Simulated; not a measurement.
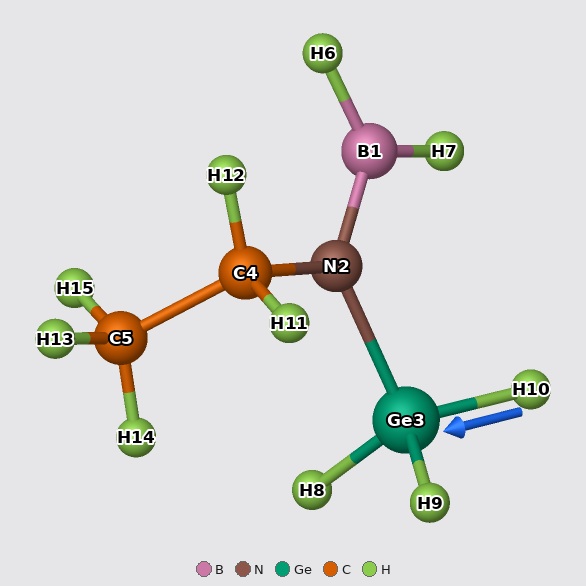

The arrows show one normal mode. Harmonic vibrations computed with RKS PBE0-D4/def2-TZVP at a stationary point of the same level.

Describe the motion.

Mostly Ge–H stretching.

At what wavenumber does it lie?

2197 cm⁻¹; it is mode 32 of 39 counted from the lowest.

Cost: the PBE0-D4/def2-TZVP vibrational analysis behind this took 2.6 min (wall time) on one NVIDIA H100 GPU, with 2 threads of AMD EPYC 7R13. Shared host and GPU; development build.
